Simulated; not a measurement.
System: 1 ML Cr on Rh(001), 1 substrate layers, relaxed.

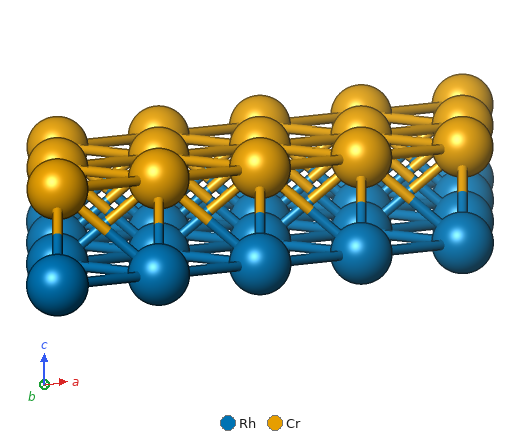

The structure (rhodium blue, chromium orange). 2×3×1 cells are drawn. Some periodic images of atoms are drawn too.

The cell holds 4 atoms: 2 Rh and 2 Cr. Its edges and angles: a = 5.368 Å, b = 3.796 Å, c = 15.809 Å, α = 90.0°, β = 90.0°, γ = 45.0°. Relaxed from a cell built as: pseudomorphic film on a typed substrate lattice, hard-sphere layer spacings, unrelaxed, 14 A of vacuum. Vacuum lies along c.

```
Rh Cr
1.0
     5.36793    0.00000    0.00000
     2.68397    2.68397    0.00000
     0.00000    0.00000   15.80913
Rh Cr
2 2
Direct
  0.00000 0.00000 0.44916
  0.50000 0.00000 0.44916
  0.00000 0.50000 0.55084
  0.50000 0.50000 0.55084
```

Level of theory: PBE; plane-wave spin-polarised DFT, collinear, PAW, self-consistent single point; PAW set soft_1. Run with cutoff 420 eV, 6×12×1 k-mesh, Fermi-Dirac occupations, smearing width 0.1 eV, search for lower states off, initial order antiferro q=(1/2,1/2,0) +-, supercell matrix ([2, 0, 0], [1, 1, 0], [0, 0, 1]), start orbitals atoms, PAW set soft 1, starting moments 0 0 2.5 -2.5 μB. Functional: PBE. The program's own search for lower states was off in the run that this rests on.

**Question.** What does the calculation give for the site moment?

Opposed moments of equal size cancel, so the cell has no net moment. Symmetry leaves 2 kinds of site among the 4 atoms, and equivalent atoms carry values of equal size. Of the site moment by atom, the largest in size is 2.43 μB, on Cr3.

Site moment by atom:

```tsv
atom	site moment (μB)
Rh1	0.00
Rh2	0.00
Cr3	2.43
Cr4	-2.43
```

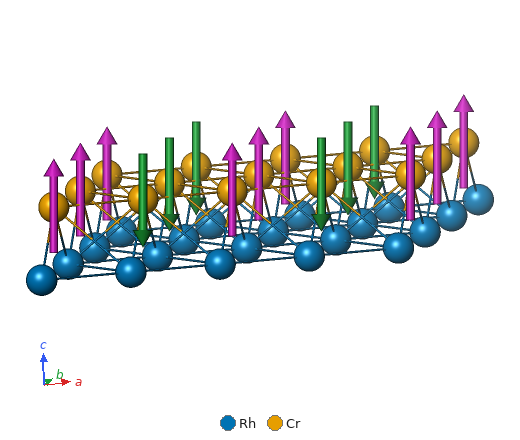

Site moment as arrows, the longest 2.43 μB. Up and down stand for the sign. Arrows give size and sign along the axis of quantisation, drawn up and down the page. The two directions have two colours. 2×3×1 cells are drawn.

[Logs and program files are shortened in this print: banners, set-up blocks, solver, clock and traceback lines can be left out without a mark of their own.]

The run (SCF, PBE, spin-polarised, CrRh, 4 atoms, k-mesh 6×12×1, cutoff 420 eV) took 5.2 s on 4 threads of Arm Neoverse V1, shared host.

[Logs are printed without paths, hosts, clocks, repeated set-up lines and the standing remarks that a program may print on its own settings, such as how far it seeks lower states.]

[Hosts, paths, dates, database ids (printed as entryN), source tags and the programs' standing remarks are cut or masked in the printed files.]

[Where a cell is said to come from a database of computed structures, the database is the Materials Project.]
